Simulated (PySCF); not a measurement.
# Run report: C₃H₇BrGe, geometry relaxation

The run: geometry relaxation of C₃H₇BrGe. Method and program: PBE0-D3(BJ)/def2-SVP geometry optimisation, gas phase (PySCF 2.14.0).

It belongs to a series of runs on one base structure; here: constitutional isomer.

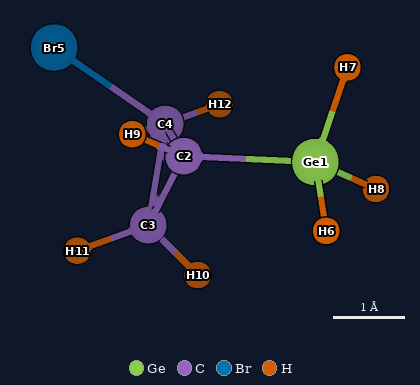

**Figure 1.** The structure as given in the input (ball-and-stick view, seen at a tilt; atoms are numbered from 1 in the order of the input). Sticks mark near contacts. Bond lengths as drawn: Br–C 1.95 Å, C–C 1.48 to 1.52 Å, C–Ge 1.98 Å, C–H 1.06 to 1.10 Å and Ge–H 1.45 to 1.51 Å.

## The input
```
{"job": {"xc": "PBE0", "basis": "def2-SVP", "d3": "d3bj", "grid": 1, "shake": 0.01, "kind": "geom"}, "charge": 0, "multiplicity": 1}
Ge     1.794180    -0.197780     0.038490
C     -0.117460    -0.158280     0.550970
C     -1.180960    -0.636940    -0.422490
C     -1.003590     0.817470    -0.111240
Br    -2.417690     1.661420     0.932480
H      2.373770    -1.509560     0.279370
H      2.562530     0.848540     0.792390
H      1.883100     0.139480    -1.430460
H     -0.316030    -0.349750     1.618310
H     -0.852480    -0.967770    -1.386390
H     -2.023520    -1.172670    -0.015080
H     -0.662160     1.497560    -0.855380
```

The first line tells a small driver script what to run in PySCF; the rest is the geometry in Å.

Launch command:
```bash
OMP_NUM_THREADS=1 python <driver script> task.json out
```

## What the program printed
```
step   0  E = -4768.29172541  max force = 0.030835
step   1  E = -4768.29733131  max force = 0.008410
step   2  E = -4768.29777729  max force = 0.002013
step   3  E = -4768.29779742  max force = 0.000680
step   4  E = -4768.29780138  max force = 0.000311
optimisation converged
```

## Trajectory as extended XYZ (Å, eV, eV/Å), 5 frames, from step=0 to step=4
```
12
Properties=species:S:1:pos:R:3:forces:R:3 step=0 energy=-129751.82680
Ge    1.7942   -0.1978    0.0385   -1.4225   1.0101   0.0425
C    -0.1175   -0.1583    0.5510    0.7440  -0.3341   0.1782
C    -1.1810   -0.6369   -0.4225    0.6620   0.7078   0.6502
C    -1.0036    0.8175   -0.1112   -1.4642  -0.5707   0.8789
Br   -2.4177    1.6614    0.9325    0.3843  -0.0918  -0.2187
H     2.3738   -1.5096    0.2794    0.6527  -1.5856   0.3010
H     2.5625    0.8485    0.7924    0.3323   0.4874   0.4235
H     1.8831    0.1395   -1.4305   -0.0339   0.0873  -0.5922
H    -0.3160   -0.3498    1.6183    0.0248   0.0495  -0.2694
H    -0.8525   -0.9678   -1.3864    0.1813  -0.3013  -0.8373
H    -2.0235   -1.1727   -0.0151   -0.4832  -0.1106   0.1906
H    -0.6622    1.4976   -0.8554    0.4224   0.6519  -0.7472
12
Properties=species:S:1:pos:R:3:forces:R:3 step=1 energy=-129751.97934
Ge    1.9702   -0.4560   -0.0583    0.2211  -0.3240   0.0178
C     0.0856   -0.5507    0.4116   -0.0024   0.0447   0.0166
C    -0.9297   -1.1017   -0.5624   -0.0704  -0.1885  -0.0731
C    -0.9036    0.3509   -0.2582    0.2212   0.2801  -0.2334
Br   -2.3048    1.1368    0.7693   -0.1030   0.0423   0.0492
H     2.6200   -1.8611    0.1947   -0.1280   0.4325  -0.0839
H     2.7156    0.6232    0.7667   -0.1016  -0.1324  -0.0901
H     2.0571   -0.1120   -1.5683    0.0119  -0.0343   0.1537
H    -0.1224   -0.7601    1.4655    0.0117  -0.0098   0.0158
H    -0.5971   -1.4246   -1.5576   -0.0540   0.0424   0.0766
H    -1.7619   -1.6842   -0.1521    0.0857   0.0163  -0.0249
H    -0.5573    1.0561   -1.0292   -0.0922  -0.1693   0.1758
12
Properties=species:S:1:pos:R:3:forces:R:3 step=2 energy=-129751.99148
Ge    1.9717   -0.4644   -0.0591    0.0210  -0.1035   0.0091
C     0.0867   -0.5541    0.4104   -0.0363   0.0342   0.0022
C    -0.9336   -1.1028   -0.5607   -0.0159  -0.0149  -0.0132
C    -0.8996    0.3533   -0.2583    0.0475   0.0350  -0.0091
Br   -2.3100    1.1487    0.7627    0.0170  -0.0153  -0.0025
H     2.6338   -1.8377    0.1858   -0.0130   0.0679  -0.0117
H     2.7012    0.6094    0.7655   -0.0050   0.0153   0.0134
H     2.0661   -0.1162   -1.5575    0.0013   0.0047  -0.0078
H    -0.1189   -0.7641    1.4653    0.0015  -0.0026   0.0002
H    -0.6093   -1.4209   -1.5572   -0.0090  -0.0036   0.0028
H    -1.7615   -1.6851   -0.1477    0.0087  -0.0020   0.0036
H    -0.5548    1.0504   -1.0274   -0.0176  -0.0151   0.0130
12
Properties=species:S:1:pos:R:3:forces:R:3 step=3 energy=-129751.99202
Ge    1.9723   -0.4671   -0.0582   -0.0101  -0.0089  -0.0052
C     0.0858   -0.5564    0.4066    0.0015  -0.0034  -0.0228
C    -0.9381   -1.1038   -0.5622    0.0006   0.0029   0.0028
C    -0.8971    0.3532   -0.2623    0.0138  -0.0085   0.0350
Br   -2.2969    1.1508    0.7694   -0.0144   0.0088  -0.0025
H     2.6420   -1.8308    0.1872    0.0123  -0.0120   0.0040
H     2.6911    0.6110    0.7713   -0.0030   0.0105   0.0058
H     2.0715   -0.1157   -1.5558    0.0008   0.0036  -0.0055
H    -0.1200   -0.7647    1.4617   -0.0010   0.0036  -0.0015
H    -0.6194   -1.4251   -1.5592    0.0042  -0.0031  -0.0011
H    -1.7652   -1.6834   -0.1443   -0.0044   0.0017   0.0019
H    -0.5543    1.0484   -1.0324   -0.0002   0.0046  -0.0110
12
Properties=species:S:1:pos:R:3:forces:R:3 step=4 energy=-129751.99213
Ge    1.9731   -0.4689   -0.0588   -0.0066   0.0160  -0.0059
C     0.0865   -0.5583    0.4054   -0.0084  -0.0072   0.0018
C    -0.9400   -1.1038   -0.5613    0.0061   0.0021  -0.0028
C    -0.8957    0.3532   -0.2612    0.0003  -0.0051   0.0049
Br   -2.2974    1.1542    0.7663    0.0025   0.0006   0.0026
H     2.6479   -1.8300    0.1864    0.0069  -0.0148   0.0047
H     2.6864    0.6117    0.7733   -0.0028   0.0017  -0.0014
H     2.0733   -0.1147   -1.5561    0.0004  -0.0002   0.0012
H    -0.1186   -0.7662    1.4607    0.0009   0.0011   0.0025
H    -0.6229   -1.4267   -1.5584    0.0006   0.0012  -0.0020
H    -1.7680   -1.6814   -0.1422   -0.0019   0.0014   0.0031
H    -0.5528    1.0474   -1.0324    0.0022   0.0032  -0.0087
```

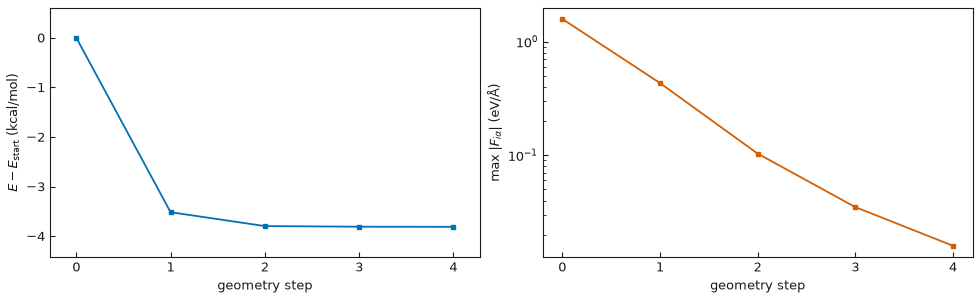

**Figure 2.** Progress of the relaxation, step by step (steps are counted from 0).

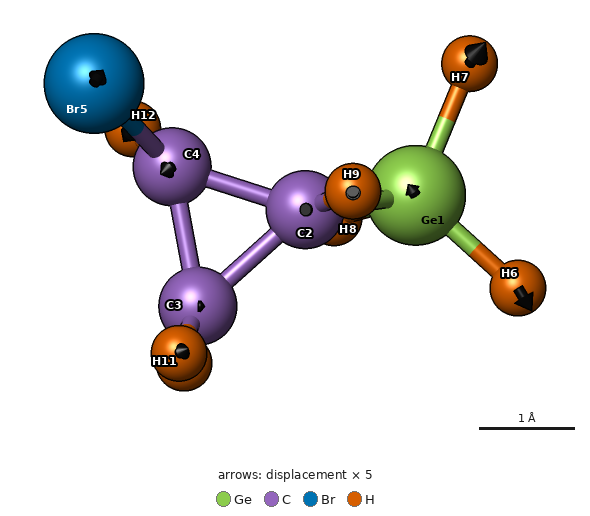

**Figure 3.** The starting structure with the displacements as black arrows, magnified 5 times (ball-and-stick view, seen at a tilt). The two geometries are laid on each other by the best rigid fit. The atom that moves furthest after the best rigid fit is H7 (0.076 Å). By element the largest moves are H 0.076 Å, Br 0.044 Å, C 0.038 Å, Ge 0.030 Å. Among the contacts that change: Ge1–H6 1.454 → 1.539 Å, Ge1–H7 1.501 → 1.539 Å, C4–Br5 1.950 → 1.914 Å, Ge1–C2 1.980 → 1.945 Å. Among the angles that change: C3–C4–Br5 116.5° → 119.8°, C2–C4–H12 122.9° → 119.7°, C4–C3–H11 119.8° → 117.6°. After 4 geometry steps the energy has fallen by 3.81 kcal/mol. Largest force component: 1.6 eV/Å at the start, 0.016 eV/Å at the end. (Atoms are counted from 1 in the order of the input.)

## Key numbers

```csv
quantity,value
outcome,converged
total energy,−4768.297801 hartree
dipole moment,1.39 D
point group,C1
hardware,"1 CPU thread, shared host"
wall time,49 s
peak memory,0.55 GiB
```

Hardware used: one thread of Arm Neoverse V1. The machine was shared with other jobs.
